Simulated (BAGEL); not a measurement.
**C3H4BCl (SMILES ClBC1C=C1) at HF/3-21G (density fitting with qzvpp-jkfit)**

Aim: the vertical ionisation energy of C3H4BCl at HF/3-21G (density fitting with qzvpp-jkfit), from 2 runs. 

Program for the calculation: BAGEL 1.2.2.

2 further runs of the same task are left out: 2 that didn't finish.

**1. The molecule**

C3H4BCl: 9 atoms, total charge 0, spin state singlet. As SMILES, `ClBC1C=C1`. Geometry: relaxed at GFN2-xTB. This is one conformer, not always the lowest.

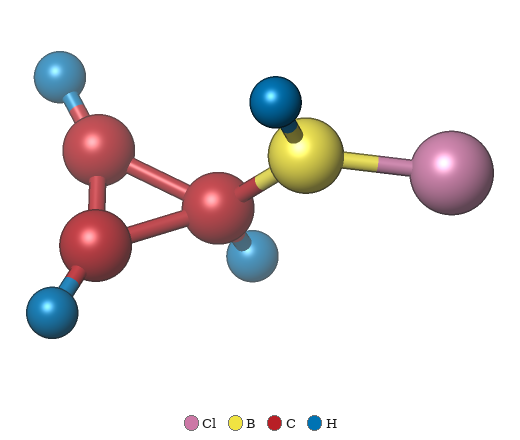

The structure, seen from a chosen angle (chlorine pink, boron yellow, carbon red, hydrogen blue).

**2. A single-point energy at HF/3-21G (density fitting with qzvpp-jkfit)**

job.json reads:

```json
{ "bagel": [

{
  "title": "molecule",
  "basis": "3-21g",
  "df_basis": "qzvpp-jkfit",
  "angstrom": true,
  "geometry": [
    { "atom": "Cl", "xyz": [       0.540070,       1.293370,      -2.535530 ] },
    { "atom": "B", "xyz": [      -0.156840,       0.945200,      -1.023000 ] },
    { "atom": "C", "xyz": [       0.367480,      -0.245270,      -0.198310 ] },
    { "atom": "C", "xyz": [      -0.566260,      -1.010190,       0.751790 ] },
    { "atom": "C", "xyz": [       0.283750,      -0.243440,       1.334630 ] },
    { "atom": "H", "xyz": [      -1.039200,       1.621410,      -0.646580 ] },
    { "atom": "H", "xyz": [       1.186080,      -0.836520,      -0.612910 ] },
    { "atom": "H", "xyz": [      -1.361990,      -1.710390,       0.743850 ] },
    { "atom": "H", "xyz": [       0.746910,       0.185840,       2.186060 ] }
  ]
},

{ "title": "hf" },

{ "title": "print", "file": "orbitals.molden", "orbitals": true }

]}
```

Command:

```console
$ BAGEL_NUM_THREADS=1 BAGEL job.json > job.out
```

Log:

```text
* using 1 threads per process

  ===============================================================
  ===============================================================

  *** Geometry ***

  { "atom" : "Cl", "xyz" : [      1.020584,      2.444115,     -4.791457 ] },
  { "atom" : "B", "xyz" : [     -0.296385,      1.786169,     -1.933190 ] },
  { "atom" : "C", "xyz" : [      0.694437,     -0.463493,     -0.374752 ] },
  { "atom" : "C", "xyz" : [     -1.070076,     -1.908982,      1.420677 ] },
  { "atom" : "C", "xyz" : [      0.536210,     -0.460035,      2.522085 ] },
  { "atom" : "H", "xyz" : [     -1.963803,      3.064021,     -1.221859 ] },
  { "atom" : "H", "xyz" : [      2.241366,     -1.580794,     -1.158232 ] },
  { "atom" : "H", "xyz" : [     -2.573788,     -3.232169,      1.405673 ] },
  { "atom" : "H", "xyz" : [      1.411455,      0.351187,      4.131055 ] },

  Number of auxiliary basis functions:      500

  Since a DF basis is specified, we compute 2- and 3-index integrals:
    o Being stored without compression. Storage requirement is 0.013 GB

  Number of basis functions:       57
  Number of electrons      :       44

    * METHOD: MOLECULE                             0.16

  *** RHF ***

  === Nuclear Repulsion ===
   170.2990758592

      * DIIS with orbital gradients will be used.

  === RHF iteration (3-21g) ===
      0       -596.97467289          0.01381782           0.03
      1       -597.03828563          0.00378163           0.03
      2       -597.04347602          0.00131559           0.03
      3       -597.04410489          0.00014023           0.03
      4       -597.04411814          0.00005183           0.03
      5       -597.04411961          0.00001336           0.03
      6       -597.04411975          0.00000344           0.03
      7       -597.04411976          0.00000080           0.03
      8       -597.04411976          0.00000033           0.03
      9       -597.04411976          0.00000011           0.03
     10       -597.04411976          0.00000004           0.03
     11       -597.04411976          0.00000001           0.03
     12       -597.04411976          0.00000000           0.03
    * SCF iteration converged.

    * Permanent dipole moment:
           (    0.277576,     0.476656,    -1.055145) a.u.

    * METHOD: HF                                   0.53

    * METHOD: PRINT                                0.01

  ===============================================================
```

Wall time 0.86 s (1 thread of Arm Neoverse V2, shared host); peak memory 0.091 GiB.

**3. The doublet cation, same level**

input.json reads:

```json
{ "bagel": [

{
  "title": "molecule",
  "basis": "3-21g",
  "df_basis": "qzvpp-jkfit",
  "angstrom": true,
  "geometry": [
    { "atom": "Cl", "xyz": [       0.540070,       1.293370,      -2.535530 ] },
    { "atom": "B", "xyz": [      -0.156840,       0.945200,      -1.023000 ] },
    { "atom": "C", "xyz": [       0.367480,      -0.245270,      -0.198310 ] },
    { "atom": "C", "xyz": [      -0.566260,      -1.010190,       0.751790 ] },
    { "atom": "C", "xyz": [       0.283750,      -0.243440,       1.334630 ] },
    { "atom": "H", "xyz": [      -1.039200,       1.621410,      -0.646580 ] },
    { "atom": "H", "xyz": [       1.186080,      -0.836520,      -0.612910 ] },
    { "atom": "H", "xyz": [      -1.361990,      -1.710390,       0.743850 ] },
    { "atom": "H", "xyz": [       0.746910,       0.185840,       2.186060 ] }
  ]
},

{ "title": "uhf", "charge": 1, "nopen": 1 },

{ "title": "print", "file": "orbitals.molden", "orbitals": true }

]}
```

Command:

```console
$ BAGEL_NUM_THREADS=1 BAGEL input.json > input.out
```

Log:

```text
* using 1 threads per process

  ===============================================================
  ===============================================================

  *** Geometry ***

  { "atom" : "Cl", "xyz" : [      1.020584,      2.444115,     -4.791457 ] },
  { "atom" : "B", "xyz" : [     -0.296385,      1.786169,     -1.933190 ] },
  { "atom" : "C", "xyz" : [      0.694437,     -0.463493,     -0.374752 ] },
  { "atom" : "C", "xyz" : [     -1.070076,     -1.908982,      1.420677 ] },
  { "atom" : "C", "xyz" : [      0.536210,     -0.460035,      2.522085 ] },
  { "atom" : "H", "xyz" : [     -1.963803,      3.064021,     -1.221859 ] },
  { "atom" : "H", "xyz" : [      2.241366,     -1.580794,     -1.158232 ] },
  { "atom" : "H", "xyz" : [     -2.573788,     -3.232169,      1.405673 ] },
  { "atom" : "H", "xyz" : [      1.411455,      0.351187,      4.131055 ] },

  Number of auxiliary basis functions:      500

  Since a DF basis is specified, we compute 2- and 3-index integrals:
    o Being stored without compression. Storage requirement is 0.013 GB

  Number of basis functions:       57
  Number of electrons      :       44

    * METHOD: MOLECULE                             0.16

  *** Open-shell HF ***

  === Nuclear Repulsion ===
   170.2990758592

      * DIIS with orbital gradients will be used.

  === UHF iteration (3-21g) ===
      0       -596.61359901          0.02688052           0.07
      1       -596.69507669          0.00922340           0.07
      2       -596.70574618          0.00393584           0.07
      3       -596.70888915          0.00215966           0.07
      4       -596.71107315          0.00137504           0.07
      5       -596.71233539          0.00091877           0.07
      6       -596.71296695          0.00031633           0.07
      7       -596.71299079          0.00013216           0.07
      8       -596.71300361          0.00007095           0.07
      9       -596.71300806          0.00004014           0.07
     10       -596.71300964          0.00002310           0.07
     11       -596.71301025          0.00000873           0.07
     12       -596.71301032          0.00000383           0.07
     13       -596.71301034          0.00000136           0.07
     14       -596.71301034          0.00000068           0.07
     15       -596.71301034          0.00000035           0.07
     16       -596.71301034          0.00000025           0.07
     17       -596.71301034          0.00000019           0.07
     18       -596.71301034          0.00000011           0.07
     19       -596.71301034          0.00000005           0.07
     20       -596.71301034          0.00000003           0.07
     21       -596.71301034          0.00000002           0.07
     22       -596.71301034          0.00000001           0.07
     23       -596.71301034          0.00000001           0.07
    * SCF iteration converged.

    * S^2 (UHF) is 0.7576

    * Permanent dipole moment:
           (    0.530272,     1.780253,    -3.173290) a.u.

    * METHOD: UHF                                  1.70

    * METHOD: PRINT                                0.01

  ===============================================================
```

Wall time 2 s (1 thread of Arm Neoverse V2, shared host); peak memory 0.092 GiB.

**4. Results**

At HF/3-21G (density fitting with qzvpp-jkfit):

| quantity | value |
| --- | --- |
| singlet C3H4BCl: total energy | -597.04412 Eh |
| singlet C3H4BCl: dipole moment | 3.03 D |
| singlet C3H4BCl: HOMO energy | -10.11 eV |
| singlet C3H4BCl: LUMO energy | 2.59 eV |
| singlet C3H4BCl: HOMO–LUMO gap | 12.70 eV |
| doublet cation: total energy | -596.71301 Eh |
| doublet cation: ⟨S²⟩ | 0.758 |
| vertical ionisation energy (to the doublet cation) | 9.010 eV |

In words: The vertical ionisation energy comes to 9.01 eV (208 kcal/mol). The negative HOMO energy of the first species, 10.11 eV, lies 1.10 eV above that difference.
